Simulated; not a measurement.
# Molecular dynamics, with input and output: CH7NSi (part 1 of 4)

System: CH7NSi.
Method: RKS B3LYP/def2-SVP.

It belongs to a series of runs on one base structure; here: dynamics from the highest image of the converged band. Figures and captions count atoms from 1; the log counts them from 0 in places.

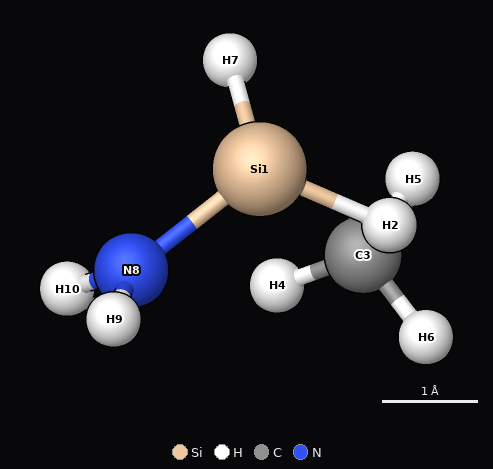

Fig. 1: The starting structure (ball-and-stick view, seen at a tilt; atoms are numbered from 1 in the order of the input).

Summary:

- outcome: finished
- mean temperature over the second half: 1624 K
- trajectory: 200 steps, 100 fs
- ensemble: nve
- temperature in the input: 300.0 K
- time step: 0.5 fs
- potential energy (last step): −10514.5958 eV
- mean-field energy (last step): −10514.5958 eV
- largest force (length of the vector) (last step): 5.504 eV/Å
- hardware: 1 thread of Intel Xeon (Granite Rapids), 32 GiB of memory available, shared host
- wall time: 4.5 min
- peak memory: 0.16 GiB

So short a trajectory is not equilibrated.

Input:
```yaml
crystal:
  periodic: [false, false, false]
  atoms:
    - { symbol: Si, position_ang: [-0.407144, 0.068061, 0.260768] }
    - { symbol: H, position_ang: [0.650528, 0.258787, 1.321765] }
    - { symbol: C, position_ang: [1.877341, 0.058951, 0.323195] }
    - { symbol: H, position_ang: [2.011165, -0.591829, -0.552326] }
    - { symbol: H, position_ang: [2.248832, 1.074007, 0.128345] }
    - { symbol: H, position_ang: [2.393621, -0.38795, 1.185145] }
    - { symbol: H, position_ang: [-0.266744, 1.023439, -0.870941] }
    - { symbol: "N", position_ang: [-0.731577, -1.527425, -0.312806] }
    - { symbol: H, position_ang: [-1.301059, -2.17884, 0.213185] }
    - { symbol: H, position_ang: [-0.378165, -1.926703, -1.176731] }
basis:
  gaussian: { orbitals: def2-SVP }
hamiltonian:
  xc: b3lyp
md:
  timestep: 0.5
  n_steps: 200
  ensemble: nve
  temperature: 300.0
  initial_velocities: maxwell_boltzmann
  seed: 9371
```

Launched with:
```bash
dft run input.yaml --threads 1 --pin off --max-ram 2048MiB --backend cpu --events-out ev --progress --plain --runs-dir out
```

The program's output:
```
Engine: dft, x86_64-unknown-linux-gnu
Functional definition: B3LYP
  parameter a0 = 0.2
  parameter ax = 0.72
  parameter ac = 0.81
  exchange = (1 - a0 - ax)*slater_x + ax*b88_x + a0*exact_x
  correlation = (1 - ac)*vwn_rpa_c + ac*lyp_c
883 factors; integrals over basis functions are off by at most 3.2e-4 eV
mean field evaluation 1: about -10501.3511 eV, gradient 7.0e1 eV
mean field evaluation 2: about -10483.1238 eV, gradient 1.0e2 eV
mean field evaluation 4: about -10512.5595 eV, gradient 6.6e0 eV
mean field evaluation 8: about -10512.7191 eV, gradient 3.0e-1 eV
mean field evaluation 16: about -10512.7193 eV, gradient 2.4e-5 eV
mean field -10512.71934712 eV, -386.3353102295 hartree, gradient 2.4e-5 eV, S^2 0.000000; 0 other end points of the search recorded, 0 dependent functions left out
the calculation of the forces begins
reference -10512.71958466 eV, -386.3353189589 hartree; 17, 17 occupied and 64, 64 virtual orbitals, 883 factors
md step     0: t =     0.00 fs  T =   300.0 K  F+E_penalty+E_count = -10512.71934712 eV  E_kin = 0.310224 eV  conserved = -10512.40912312 eV  (25 SCF iters)
these checks for a lower state are left out or cut short: starts, cluster_reference, orbital_swaps, neighbouring_geometries, increment
883 factors; integrals over basis functions are off by at most 3.2e-4 eV
mean field -10512.71031984 eV, -386.3349784832 hartree, gradient 2.8e-5 eV, S^2 0.000000; 0 other end points of the search recorded, 0 dependent functions left out
the calculation of the forces begins
reference -10512.71055766 eV, -386.3349872228 hartree; 17, 17 occupied and 64, 64 virtual orbitals, 883 factors
md step     1: t =     0.50 fs  T =   291.4 K  F+E_penalty+E_count = -10512.71031984 eV  E_kin = 0.301374 eV  conserved = -10512.40894629 eV  (25 SCF iters)
[... from here on the SCF iterations and repeated set-up lines of each step are left out, up to the last step ...]
md step     2: t =     1.00 fs  T =   268.2 K  F+E_penalty+E_count = -10512.68586866 eV  E_kin = 0.277349 eV  conserved = -10512.40851992 eV  (25 SCF iters)
md step     3: t =     1.50 fs  T =   236.6 K  F+E_penalty+E_count = -10512.65266539 eV  E_kin = 0.244674 eV  conserved = -10512.40799173 eV  (25 SCF iters)
md step     4: t =     2.00 fs  T =   204.6 K  F+E_penalty+E_count = -10512.61904783 eV  E_kin = 0.211536 eV  conserved = -10512.40751179 eV  (25 SCF iters)
md step     5: t =     2.50 fs  T =   179.3 K  F+E_penalty+E_count = -10512.59261890 eV  E_kin = 0.185418 eV  conserved = -10512.40720099 eV  (25 SCF iters)
md step     6: t =     3.00 fs  T =   165.5 K  F+E_penalty+E_count = -10512.57829729 eV  E_kin = 0.171163 eV  conserved = -10512.40713405 eV  (25 SCF iters)
md step     7: t =     3.50 fs  T =   164.2 K  F+E_penalty+E_count = -10512.57713620 eV  E_kin = 0.169813 eV  conserved = -10512.40732370 eV  (25 SCF iters)
md step     8: t =     4.00 fs  T =   172.6 K  F+E_penalty+E_count = -10512.58616253 eV  E_kin = 0.178454 eV  conserved = -10512.40770835 eV  (25 SCF iters)
md step     9: t =     4.50 fs  T =   184.9 K  F+E_penalty+E_count = -10512.59940429 eV  E_kin = 0.191250 eV  conserved = -10512.40815424 eV  (25 SCF iters)
md step    10: t =     5.00 fs  T =   194.9 K  F+E_penalty+E_count = -10512.61002573 eV  E_kin = 0.201539 eV  conserved = -10512.40848676 eV  (25 SCF iters)
md step    11: t =     5.50 fs  T =   197.7 K  F+E_penalty+E_count = -10512.61302950 eV  E_kin = 0.204470 eV  conserved = -10512.40855908 eV  (25 SCF iters)
md step    12: t =     6.00 fs  T =   192.6 K  F+E_penalty+E_count = -10512.60745919 eV  E_kin = 0.199124 eV  conserved = -10512.40833499 eV  (25 SCF iters)
md step    13: t =     6.50 fs  T =   182.7 K  F+E_penalty+E_count = -10512.59686414 eV  E_kin = 0.188931 eV  conserved = -10512.40793288 eV  (25 SCF iters)
md step    14: t =     7.00 fs  T =   173.9 K  F+E_penalty+E_count = -10512.58743313 eV  E_kin = 0.179859 eV  conserved = -10512.40757455 eV  (25 SCF iters)
md step    15: t =     7.50 fs  T =   171.3 K  F+E_penalty+E_count = -10512.58463124 eV  E_kin = 0.177183 eV  conserved = -10512.40744834 eV  (25 SCF iters)
md step    16: t =     8.00 fs  T =   176.8 K  F+E_penalty+E_count = -10512.59037634 eV  E_kin = 0.182790 eV  conserved = -10512.40758665 eV  (25 SCF iters)
md step    17: t =     8.50 fs  T =   188.2 K  F+E_penalty+E_count = -10512.60252477 eV  E_kin = 0.194660 eV  conserved = -10512.40786468 eV  (25 SCF iters)
md step    18: t =     9.00 fs  T =   201.8 K  F+E_penalty+E_count = -10512.61674426 eV  E_kin = 0.208646 eV  conserved = -10512.40809855 eV  (25 SCF iters)
md step    19: t =     9.50 fs  T =   213.9 K  F+E_penalty+E_count = -10512.62933207 eV  E_kin = 0.221178 eV  conserved = -10512.40815455 eV  (24 SCF iters)
md step    20: t =    10.00 fs  T =   223.7 K  F+E_penalty+E_count = -10512.63931589 eV  E_kin = 0.231315 eV  conserved = -10512.40800086 eV  (26 SCF iters)
md step    21: t =    10.50 fs  T =   233.4 K  F+E_penalty+E_count = -10512.64900785 eV  E_kin = 0.241312 eV  conserved = -10512.40769634 eV  (25 SCF iters)
md step    22: t =    11.00 fs  T =   247.4 K  F+E_penalty+E_count = -10512.66313410 eV  E_kin = 0.255787 eV  conserved = -10512.40734745 eV  (25 SCF iters)
md step    23: t =    11.50 fs  T =   270.9 K  F+E_penalty+E_count = -10512.68717839 eV  E_kin = 0.280114 eV  conserved = -10512.40706417 eV  (25 SCF iters)
md step    24: t =    12.00 fs  T =   308.2 K  F+E_penalty+E_count = -10512.72564410 eV  E_kin = 0.318717 eV  conserved = -10512.40692685 eV  (24 SCF iters)
md step    25: t =    12.50 fs  T =   361.5 K  F+E_penalty+E_count = -10512.78077471 eV  E_kin = 0.373808 eV  conserved = -10512.40696699 eV  (24 SCF iters)
md step    26: t =    13.00 fs  T =   430.2 K  F+E_penalty+E_count = -10512.85205794 eV  E_kin = 0.444899 eV  conserved = -10512.40715857 eV  (24 SCF iters)
md step    27: t =    13.50 fs  T =   511.8 K  F+E_penalty+E_count = -10512.93665927 eV  E_kin = 0.529241 eV  conserved = -10512.40741844 eV  (24 SCF iters)
md step    28: t =    14.00 fs  T =   602.6 K  F+E_penalty+E_count = -10513.03075406 eV  E_kin = 0.623132 eV  conserved = -10512.40762253 eV  (24 SCF iters)
md step    29: t =    14.50 fs  T =   700.0 K  F+E_penalty+E_count = -10513.13145806 eV  E_kin = 0.723809 eV  conserved = -10512.40764908 eV  (24 SCF iters)
md step    30: t =    15.00 fs  T =   803.8 K  F+E_penalty+E_count = -10513.23866076 eV  E_kin = 0.831213 eV  conserved = -10512.40744734 eV  (24 SCF iters)
md step    31: t =    15.50 fs  T =   917.4 K  F+E_penalty+E_count = -10513.35573537 eV  E_kin = 0.948642 eV  conserved = -10512.40709304 eV  (24 SCF iters)
md step    32: t =    16.00 fs  T =  1045.9 K  F+E_penalty+E_count = -10513.48831235 eV  E_kin = 1.081529 eV  conserved = -10512.40678314 eV  (24 SCF iters)
md step    33: t =    16.50 fs  T =  1193.9 K  F+E_penalty+E_count = -10513.64131501 eV  E_kin = 1.234583 eV  conserved = -10512.40673235 eV  (24 SCF iters)
md step    34: t =    17.00 fs  T =  1362.4 K  F+E_penalty+E_count = -10513.81582171 eV  E_kin = 1.408781 eV  conserved = -10512.40704057 eV  (23 SCF iters)
md step    35: t =    17.50 fs  T =  1547.3 K  F+E_penalty+E_count = -10514.00766018 eV  E_kin = 1.600010 eV  conserved = -10512.40765026 eV  (23 SCF iters)
md step    36: t =    18.00 fs  T =  1740.6 K  F+E_penalty+E_count = -10514.20835259 eV  E_kin = 1.799938 eV  conserved = -10512.40841477 eV  (23 SCF iters)
md step    37: t =    18.50 fs  T =  1932.4 K  F+E_penalty+E_count = -10514.40740079 eV  E_kin = 1.998209 eV  conserved = -10512.40919147 eV  (24 SCF iters)
md step    38: t =    19.00 fs  T =  2112.6 K  F+E_penalty+E_count = -10514.59446571 eV  E_kin = 2.184576 eV  conserved = -10512.40988944 eV  (24 SCF iters)
md step    39: t =    19.50 fs  T =  2272.8 K  F+E_penalty+E_count = -10514.76069548 eV  E_kin = 2.350238 eV  conserved = -10512.41045755 eV  (24 SCF iters)
md step    40: t =    20.00 fs  T =  2406.5 K  F+E_penalty+E_count = -10514.89932866 eV  E_kin = 2.488462 eV  conserved = -10512.41086666 eV  (24 SCF iters)
md step    41: t =    20.50 fs  T =  2509.3 K  F+E_penalty+E_count = -10515.00589582 eV  E_kin = 2.594786 eV  conserved = -10512.41110970 eV  (23 SCF iters)
md step    42: t =    21.00 fs  T =  2579.0 K  F+E_penalty+E_count = -10515.07812401 eV  E_kin = 2.666919 eV  conserved = -10512.41120532 eV  (24 SCF iters)
md step    43: t =    21.50 fs  T =  2615.2 K  F+E_penalty+E_count = -10515.11554806 eV  E_kin = 2.704354 eV  conserved = -10512.41119364 eV  (23 SCF iters)
md step    44: t =    22.00 fs  T =  2618.6 K  F+E_penalty+E_count = -10515.11892190 eV  E_kin = 2.707807 eV  conserved = -10512.41111534 eV  (23 SCF iters)
md step    45: t =    22.50 fs  T =  2590.4 K  F+E_penalty+E_count = -10515.08970956 eV  E_kin = 2.678724 eV  conserved = -10512.41098596 eV  (22 SCF iters)
md step    46: t =    23.00 fs  T =  2532.9 K  F+E_penalty+E_count = -10515.02999213 eV  E_kin = 2.619211 eV  conserved = -10512.41078160 eV  (23 SCF iters)
md step    47: t =    23.50 fs  T =  2449.0 K  F+E_penalty+E_count = -10514.94295456 eV  E_kin = 2.532503 eV  conserved = -10512.41045198 eV  (24 SCF iters)
md step    48: t =    24.00 fs  T =  2343.9 K  F+E_penalty+E_count = -10514.83371826 eV  E_kin = 2.423756 eV  conserved = -10512.40996240 eV  (24 SCF iters)
md step    49: t =    24.50 fs  T =  2224.7 K  F+E_penalty+E_count = -10514.70984594 eV  E_kin = 2.300494 eV  conserved = -10512.40935177 eV  (23 SCF iters)
md step    50: t =    25.00 fs  T =  2100.3 K  F+E_penalty+E_count = -10514.58068302 eV  E_kin = 2.171925 eV  conserved = -10512.40875841 eV  (24 SCF iters)
md step    51: t =    25.50 fs  T =  1979.4 K  F+E_penalty+E_count = -10514.45522429 eV  E_kin = 2.046859 eV  conserved = -10512.40836573 eV  (24 SCF iters)
md step    52: t =    26.00 fs  T =  1867.4 K  F+E_penalty+E_count = -10514.33935236 eV  E_kin = 1.931065 eV  conserved = -10512.40828694 eV  (24 SCF iters)
md step    53: t =    26.50 fs  T =  1765.5 K  F+E_penalty+E_count = -10514.23417595 eV  E_kin = 1.825703 eV  conserved = -10512.40847303 eV  (24 SCF iters)
md step    54: t =    27.00 fs  T =  1671.1 K  F+E_penalty+E_count = -10514.13677637 eV  E_kin = 1.728038 eV  conserved = -10512.40873790 eV  (24 SCF iters)
md step    55: t =    27.50 fs  T =  1580.3 K  F+E_penalty+E_count = -10514.04301111 eV  E_kin = 1.634135 eV  conserved = -10512.40887586 eV  (24 SCF iters)
md step    56: t =    28.00 fs  T =  1491.1 K  F+E_penalty+E_count = -10513.95064916 eV  E_kin = 1.541873 eV  conserved = -10512.40877607 eV  (24 SCF iters)
md step    57: t =    28.50 fs  T =  1404.8 K  F+E_penalty+E_count = -10513.86111038 eV  E_kin = 1.452647 eV  conserved = -10512.40846327 eV  (24 SCF iters)
md step    58: t =    29.00 fs  T =  1325.9 K  F+E_penalty+E_count = -10513.77913937 eV  E_kin = 1.371073 eV  conserved = -10512.40806598 eV  (24 SCF iters)
md step    59: t =    29.50 fs  T =  1260.2 K  F+E_penalty+E_count = -10513.71087082 eV  E_kin = 1.303126 eV  conserved = -10512.40774493 eV  (24 SCF iters)
md step    60: t =    30.00 fs  T =  1212.4 K  F+E_penalty+E_count = -10513.66136762 eV  E_kin = 1.253746 eV  conserved = -10512.40762173 eV  (24 SCF iters)
md step    61: t =    30.50 fs  T =  1184.6 K  F+E_penalty+E_count = -10513.63273474 eV  E_kin = 1.224999 eV  conserved = -10512.40773555 eV  (24 SCF iters)
md step    62: t =    31.00 fs  T =  1175.4 K  F+E_penalty+E_count = -10513.62347839 eV  E_kin = 1.215432 eV  conserved = -10512.40804641 eV  (24 SCF iters)
md step    63: t =    31.50 fs  T =  1180.4 K  F+E_penalty+E_count = -10513.62911155 eV  E_kin = 1.220644 eV  conserved = -10512.40846720 eV  (26 SCF iters)
md step    64: t =    32.00 fs  T =  1193.9 K  F+E_penalty+E_count = -10513.64351685 eV  E_kin = 1.234611 eV  conserved = -10512.40890547 eV  (24 SCF iters)
md step    65: t =    32.50 fs  T =  1209.9 K  F+E_penalty+E_count = -10513.66045923 eV  E_kin = 1.251175 eV  conserved = -10512.40928436 eV  (24 SCF iters)
md step    66: t =    33.00 fs  T =  1223.6 K  F+E_penalty+E_count = -10513.67486749 eV  E_kin = 1.265312 eV  conserved = -10512.40955573 eV  (24 SCF iters)
md step    67: t =    33.50 fs  T =  1232.0 K  F+E_penalty+E_count = -10513.68367935 eV  E_kin = 1.273976 eV  conserved = -10512.40970358 eV  (24 SCF iters)
md step    68: t =    34.00 fs  T =  1234.3 K  F+E_penalty+E_count = -10513.68614423 eV  E_kin = 1.276402 eV  conserved = -10512.40974244 eV  (24 SCF iters)
md step    69: t =    34.50 fs  T =  1231.9 K  F+E_penalty+E_count = -10513.68360762 eV  E_kin = 1.273920 eV  conserved = -10512.40968806 eV  (24 SCF iters)
md step    70: t =    35.00 fs  T =  1227.9 K  F+E_penalty+E_count = -10513.67920728 eV  E_kin = 1.269702 eV  conserved = -10512.40950544 eV  (24 SCF iters)
md step    71: t =    35.50 fs  T =  1227.3 K  F+E_penalty+E_count = -10513.67821410 eV  E_kin = 1.269118 eV  conserved = -10512.40909623 eV  (24 SCF iters)
md step    72: t =    36.00 fs  T =  1238.5 K  F+E_penalty+E_count = -10513.68909171 eV  E_kin = 1.280676 eV  conserved = -10512.40841586 eV  (24 SCF iters)
md step    73: t =    36.50 fs  T =  1272.6 K  F+E_penalty+E_count = -10513.72363057 eV  E_kin = 1.315967 eV  conserved = -10512.40766327 eV  (24 SCF iters)
md step    74: t =    37.00 fs  T =  1340.7 K  F+E_penalty+E_count = -10513.79368470 eV  E_kin = 1.386380 eV  conserved = -10512.40730483 eV  (24 SCF iters)
md step    75: t =    37.50 fs  T =  1447.4 K  F+E_penalty+E_count = -10513.90446192 eV  E_kin = 1.496697 eV  conserved = -10512.40776484 eV  (24 SCF iters)
md step    76: t =    38.00 fs  T =  1585.7 K  F+E_penalty+E_count = -10514.04874431 eV  E_kin = 1.639720 eV  conserved = -10512.40902480 eV  (24 SCF iters)
md step    77: t =    38.50 fs  T =  1737.6 K  F+E_penalty+E_count = -10514.20743348 eV  E_kin = 1.796858 eV  conserved = -10512.41057545 eV  (24 SCF iters)
md step    78: t =    39.00 fs  T =  1881.0 K  F+E_penalty+E_count = -10514.35692165 eV  E_kin = 1.945124 eV  conserved = -10512.41179770 eV  (24 SCF iters)
md step    79: t =    39.50 fs  T =  1997.6 K  F+E_penalty+E_count = -10514.47800239 eV  E_kin = 2.065631 eV  conserved = -10512.41237183 eV  (24 SCF iters)
md step    80: t =    40.00 fs  T =  2077.4 K  F+E_penalty+E_count = -10514.56060363 eV  E_kin = 2.148231 eV  conserved = -10512.41237214 eV  (24 SCF iters)
md step    81: t =    40.50 fs  T =  2118.6 K  F+E_penalty+E_count = -10514.60292339 eV  E_kin = 2.190843 eV  conserved = -10512.41208046 eV  (24 SCF iters)
md step    82: t =    41.00 fs  T =  2123.4 K  F+E_penalty+E_count = -10514.60753164 eV  E_kin = 2.195788 eV  conserved = -10512.41174365 eV  (24 SCF iters)
md step    83: t =    41.50 fs  T =  2095.0 K  F+E_penalty+E_count = -10514.57788543 eV  E_kin = 2.166436 eV  conserved = -10512.41144894 eV  (24 SCF iters)
md step    84: t =    42.00 fs  T =  2036.6 K  F+E_penalty+E_count = -10514.51714272 eV  E_kin = 2.106010 eV  conserved = -10512.41113274 eV  (24 SCF iters)
md step    85: t =    42.50 fs  T =  1952.0 K  F+E_penalty+E_count = -10514.42916313 eV  E_kin = 2.018490 eV  conserved = -10512.41067310 eV  (24 SCF iters)
md step    86: t =    43.00 fs  T =  1847.4 K  F+E_penalty+E_count = -10514.32031839 eV  E_kin = 1.910314 eV  conserved = -10512.41000461 eV  (24 SCF iters)
md step    87: t =    43.50 fs  T =  1732.2 K  F+E_penalty+E_count = -10514.20041592 eV  E_kin = 1.791223 eV  conserved = -10512.40919275 eV  (24 SCF iters)
md step    88: t =    44.00 fs  T =  1618.0 K  F+E_penalty+E_count = -10514.08160784 eV  E_kin = 1.673175 eV  conserved = -10512.40843242 eV  (24 SCF iters)
md step    89: t =    44.50 fs  T =  1515.8 K  F+E_penalty+E_count = -10513.97538390 eV  E_kin = 1.567440 eV  conserved = -10512.40794372 eV  (24 SCF iters)
md step    90: t =    45.00 fs  T =  1432.6 K  F+E_penalty+E_count = -10513.88922154 eV  E_kin = 1.481392 eV  conserved = -10512.40782919 eV  (24 SCF iters)
md step    91: t =    45.50 fs  T =  1370.3 K  F+E_penalty+E_count = -10513.82500121 eV  E_kin = 1.416993 eV  conserved = -10512.40800803 eV  (24 SCF iters)
md step    92: t =    46.00 fs  T =  1326.6 K  F+E_penalty+E_count = -10513.78014642 eV  E_kin = 1.371859 eV  conserved = -10512.40828706 eV  (24 SCF iters)
md step    93: t =    46.50 fs  T =  1297.8 K  F+E_penalty+E_count = -10513.75049398 eV  E_kin = 1.342001 eV  conserved = -10512.40849257 eV  (24 SCF iters)
md step    94: t =    47.00 fs  T =  1280.8 K  F+E_penalty+E_count = -10513.73297238 eV  E_kin = 1.324422 eV  conserved = -10512.40855001 eV  (24 SCF iters)
md step    95: t =    47.50 fs  T =  1274.9 K  F+E_penalty+E_count = -10513.72684350 eV  E_kin = 1.318365 eV  conserved = -10512.40847810 eV  (24 SCF iters)
md step    96: t =    48.00 fs  T =  1281.5 K  F+E_penalty+E_count = -10513.73351068 eV  E_kin = 1.325174 eV  conserved = -10512.40833629 eV  (24 SCF iters)
md step    97: t =    48.50 fs  T =  1303.0 K  F+E_penalty+E_count = -10513.75561381 eV  E_kin = 1.347428 eV  conserved = -10512.40818545 eV  (24 SCF iters)
md step    98: t =    49.00 fs  T =  1342.2 K  F+E_penalty+E_count = -10513.79603767 eV  E_kin = 1.387962 eV  conserved = -10512.40807544 eV  (24 SCF iters)
md step    99: t =    49.50 fs  T =  1401.2 K  F+E_penalty+E_count = -10513.85701958 eV  E_kin = 1.448953 eV  conserved = -10512.40806677 eV  (24 SCF iters)
md step   100: t =    50.00 fs  T =  1480.4 K  F+E_penalty+E_count = -10513.93912070 eV  E_kin = 1.530868 eV  conserved = -10512.40825299 eV  (24 SCF iters)
md step   101: t =    50.50 fs  T =  1577.3 K  F+E_penalty+E_count = -10514.03979755 eV  E_kin = 1.631044 eV  conserved = -10512.40875344 eV  (24 SCF iters)
md step   102: t =    51.00 fs  T =  1684.7 K  F+E_penalty+E_count = -10514.15172537 eV  E_kin = 1.742067 eV  conserved = -10512.40965829 eV  (24 SCF iters)
md step   103: t =    51.50 fs  T =  1789.7 K  F+E_penalty+E_count = -10514.26168783 eV  E_kin = 1.850742 eV  conserved = -10512.41094547 eV  (24 SCF iters)
```
